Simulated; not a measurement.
## stanene monolayer: dipole of the cell against applied field, fitted and tested on a withheld row

System: stanene monolayer, 2 Sn in the cell. Cell as run: a = 4.612, b = 4.612, c = 18.820 Å, angles 90.0, 90.0, 120.0°, 2 atoms. From the study “Stanene monolayer in a perpendicular field”.

Method: plane-wave DFT, r2SCAN-D4, built-in PAW; response to a field along the normal, atoms held. Spin-orbit coupling is left out, which matters for the bands of elements this heavy.

The table, with one value held back:

| applied field (V/Å) | dipole of the cell (e·Å) |
| --- | --- |
| -0.05 | ? |
| 0 | 0.0000 |
| 0.05 | 0.0194 |
| 0.1 | 0.0387 |
| 0.2 | 0.0775 |
| 0.3 | 0.1163 |

What dipole of the cell should the row at applied field = -0.05 V/Å hold? Fit a suitable law to the other rows.

**Law.** In a weak field the induced dipole is proportional to the field, so the points should lie on a straight line whose intercept is the permanent dipole. In symbols, p = c0 + c1 F, with dipole of the cell in e·Å.

**Fit.** Least squares on 5 rows: the means are 0.13 for F and 0.05038 for the value; the sums about the means are Sxx = 0.058 and Sxy = 0.022483. So c1 = Sxy/Sxx = 0.387638 and c0 = 0.05038 − c1 × 0.13 = -1.2931e-5.

| applied field (V/Å) | computed | fit | computed − fit |
| --- | --- | --- | --- |
| 0 | 0.0000 | -0.00001 | 0.00001 |
| 0.05 | 0.0194 | 0.01937 | 0.00003 |
| 0.1 | 0.0387 | 0.03875 | -0.00005 |
| 0.2 | 0.0775 | 0.07751 | -0.00001 |
| 0.3 | 0.1163 | 0.11628 | 0.00002 |

The slope, 0.388 e Å²/V, is the response of the cell; times 14.40 eV Å it is a polarisability volume α of 5.58 Å³. Over the cell's area of 18.42 Å², 4πα/A = 3.81 Å, which in a slab model is d (1 − 1/ε).

**Prediction.** At applied field = -0.05 V/Å the law predicts -0.01939 e·Å. The computed value is -0.0194 e·Å, within one unit of its last digit of the prediction. The row lies beyond the fitted rows, so this is an extrapolation. The miss is of the size of the rounding of the printed values.

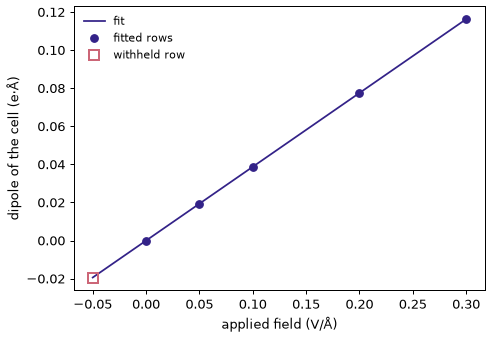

The rows, the fitted law and the withheld row.

Wall times in the study that this comes from, which may hold more runs than are used here (r2SCAN-D4, Sn, 2 atoms, k-mesh 12×12×1, cutoff 500 eV), all on 4 threads of Arm Neoverse N1, shared host:

| run | runs | wall time |
| --- | --- | --- |
| SCF, bands and DOS | 2 | 31 to 32 s each |
| SCF and bands | 4 | 25 s each |

[Hosts, paths, dates, database ids (printed as entryN), source tags and the programs' standing remarks are cut or masked in the printed files.]

[Maps of the electrostatic potential energy from the program leave out the sawtooth potential of an applied field or a dipole correction, so their vacuum need not be flat; planar profiles and work functions include it.]
